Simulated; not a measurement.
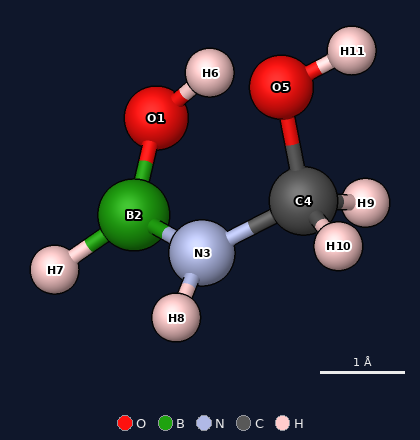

Fig. 1: The input geometry (ball-and-stick view, seen at a tilt; atoms are numbered from 1 in the order of the input).

# Single-point calculation of CH6BNO2

The run: single-point calculation of CH6BNO2, multiplicity 3. Method and program: RPA (PBE)/def2-SVP, UKS.

The geometry is that of the parent species in another charge or spin state. The geometry comes from this level: PBE0-D4/def2-TZVP.

Input file:
```yaml
basis:
  gaussian:
    orbitals: def2-SVP
crystal:
  periodic: [false, false, false]
  atoms:
    - {symbol: O, position_ang: [-0.365300, 1.867300, 0.524000]}
    - {symbol: B, position_ang: [-0.151000, 0.776300, 1.310700]}
    - {symbol: "N", position_ang: [0.041300, -0.514500, 0.761600]}
    - {symbol: C, position_ang: [-0.074500, -0.827100, -0.621300]}
    - {symbol: O, position_ang: [0.833500, -0.016400, -1.360600]}
    - {symbol: H, position_ang: [-0.145900, 1.684700, -0.397300]}
    - {symbol: H, position_ang: [-0.135500, 0.915900, 2.499600]}
    - {symbol: H, position_ang: [0.344000, -1.265700, 1.354800]}
    - {symbol: H, position_ang: [-1.095800, -0.629000, -0.978300]}
    - {symbol: H, position_ang: [0.142100, -1.890000, -0.774600]}
    - {symbol: H, position_ang: [0.672700, -0.158500, -2.298200]}
magnetization:
  spin_polarized: true
  initial_magnetization: 2
hamiltonian:
  xc: {name: PBE}
correlation:
  method: rpa
  frozen_orbitals: {B: 1, C: 1, H: 0, "N": 1, O: 1}
accuracy: high
```

Machine: 1 thread of Arm Neoverse V1, 24 GiB of memory available, shared host.

Run as:
```bash
dft run run.yaml --threads 1 --pin off --max-ram 3480MiB --events-out events.jsonl --progress --plain --runs-dir runs
```

Log:
```
Functional definition: PBE
  name "PBE"
  parameter kappa = 0.804
  parameter beta = 0.06672455060314922
  exchange = pbe_x(kappa = kappa, mu = beta*pi^2/3)
  correlation = pbe_c(beta = beta)
2436 factors; integrals over basis functions are off by at most 3.5e-9 eV
mean field evaluation 1: about -7361.9556 eV, gradient 5.4e1 eV
mean field evaluation 2: about -7361.9489 eV, gradient 5.4e1 eV
mean field evaluation 4: about -7365.8129 eV, gradient 4.4e1 eV
mean field evaluation 8: about -7375.7403 eV, gradient 1.3e1 eV
mean field evaluation 16: about -7376.9232 eV, gradient 1.5e-2 eV
mean field evaluation 32: about -7376.9232 eV, gradient 3.9e-8 eV
mean field evaluation 64: about -7375.9435 eV, gradient 2.4e0 eV
mean field evaluation 96: about -7361.9445 eV, gradient 4.9e1 eV
mean field evaluation 128: about -7376.2768 eV, gradient 2.1e0 eV
mean field -7376.92320213 eV, -271.0969274200 hartree, gradient 3.9e-8 eV, S^2 2.002351; 8 other end points of the search recorded, 0 dependent functions left out
5 core orbitals not correlated: weight in the atoms' cores, before any rotation towards them, 1.000 or more for the frozen orbitals, at most 0.000 for the correlated occupied ones
reference -7339.95436519 eV, -269.7383477210 hartree; 16, 14 occupied and 79, 81 virtual orbitals, 2436 factors
Total energy: -7374.48678506 eV, -271.0073907442 hartree
```

Key numbers:

- outcome: converged
- total energy: −271.007391 hartree
- SCF energy: −271.096928 hartree
- correlation energy: −1.269043 hartree
- basis functions: 100
- ⟨S²⟩: 2.002
- SCF solution under orbital rotations: stable
- wall time: 44 s
- peak memory: 0.56 GiB
